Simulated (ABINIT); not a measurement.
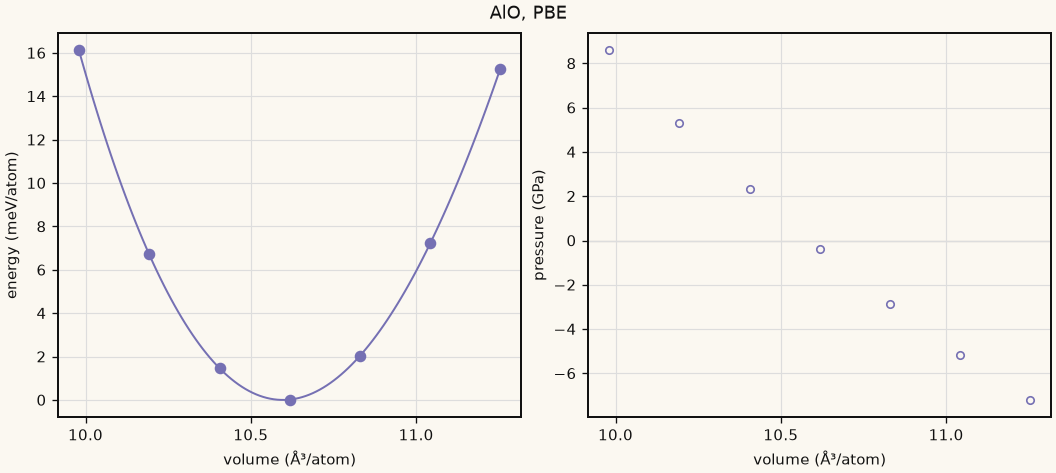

The figure shows the energy and pressure against volume for AlO, space group Pm-3m (No. 221) (cell built by us, not taken from a database).

The given structure:
```xyz
2
Lattice="2.7692 0.0000 0.0000 0.0000 2.7692 0.0000 0.0000 0.0000 2.7692" Properties=species:S:1:pos:R:3 pbc="T T T"
Al    1.3846    1.3846    1.3846
O     0.0000    0.0000    0.0000
```

How it was computed, with ABINIT 10.8.3: plane-wave DFT, no spin polarisation; energies at scaled volumes of the given cell, shape and fractions fixed, counted from the fit's minimum, third-order Birch-Murnaghan fit. Level: PBE.

| setting | value |
| --- | --- |
| k mesh | 10×10×10 |
| occupations | Fermi–Dirac |
| smearing width | 0.05 eV |
| potentials | JTH PAW PBE v2.0 |
| wave cutoff | 625.9 eV |
| program settings | ecut fine grid 1224.51 eV |

What equilibrium volume and bulk modulus follow from the curve?

A third-order Birch–Murnaghan fit gives V0 = 10.60 Å³/atom, B0 = 131 GPa and B′ = 3.5.

What does the pressure do across the range?

It falls from 8.59 GPa at volume 9.98 Å³/atom to −7.20 GPa at 11.25 Å³/atom, and changes sign near 10.59 Å³/atom.

Keep in mind: pressures at fixed basis lie under the slope of the energies.

The computed values:

```tsv
volume (Å³/atom)	energy (meV/atom)	pressure (GPa)
9.98	16.12	8.59
10.19	6.72	5.31
10.41	1.48	2.33
10.62	0.01	-0.39
10.83	2.01	-2.88
11.04	7.22	-5.16
11.25	15.25	-7.20
```

Run time: the PBE equation of state behind this (2 atoms in its input) needed 64 s of wall time on one thread of Arm Neoverse V1. Launch command: `abinit run.abi > log 2>&1`. The host was shared, so the time is rough.
